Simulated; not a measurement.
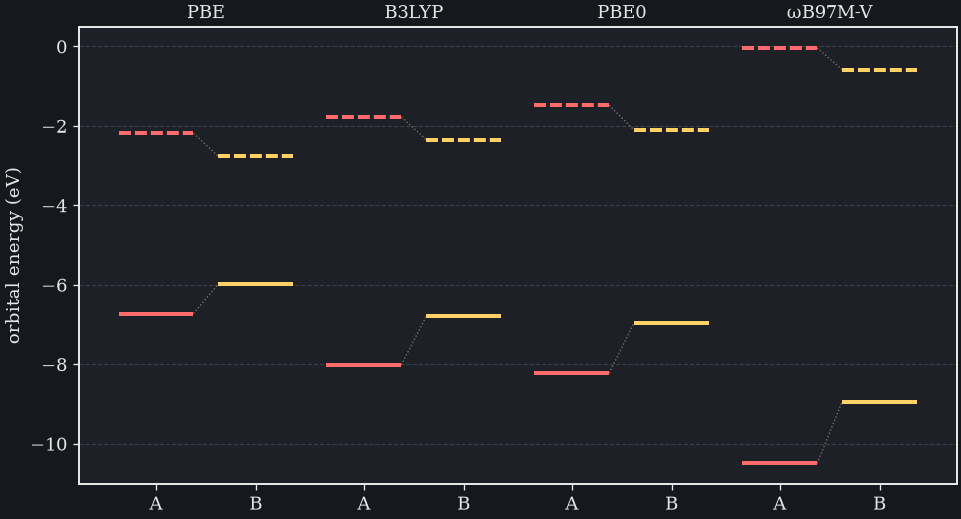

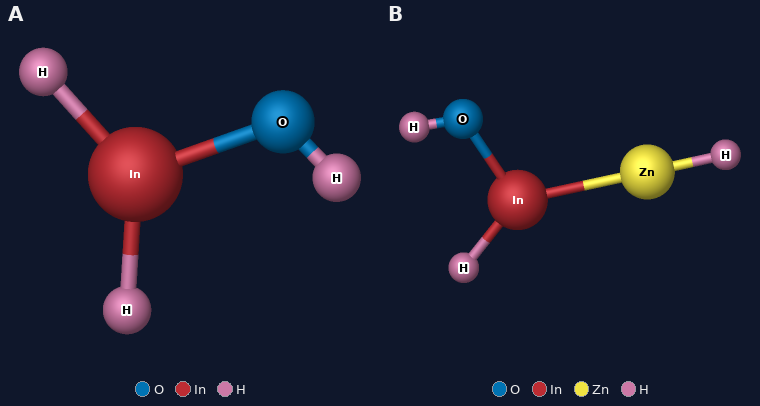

One change: A, InH₃O (SMILES [OH][InH2]), becomes B, ZnInH₃O (SMILES [OH][InH][ZnH]). H on In is replaced by ZnH. HOMO (solid) and LUMO (dashed) computed in def2-TZVPP at PBE0-D4/def2-TZVP geometries, both minima by their frequencies, gas phase.

What does the change do to HOMO and LUMO?

Answer. PBE: the HOMO rises by 0.74 eV, the LUMO falls by 0.58 eV, and the separation goes from 4.54 to 3.21 eV. B3LYP: the HOMO rises by 1.23 eV, the LUMO falls by 0.57 eV, and the separation goes from 6.24 to 4.44 eV. PBE0: the HOMO rises by 1.27 eV, the LUMO falls by 0.63 eV, and the separation goes from 6.74 to 4.84 eV. ωB97M-V: the HOMO rises by 1.55 eV, the LUMO falls by 0.54 eV, and the separation goes from 10.46 to 8.36 eV.

Do the functionals agree on the effect?

Answer. They agree on the direction for both levels; the HOMO shift lies between 0.74 and 1.55 eV and the LUMO shift between −0.63 and −0.54 eV, while the separations themselves differ by up to 5.9 eV between functionals.

Note: core potentials past krypton; spin-orbit coupling is left out, and with In it can shift these values.
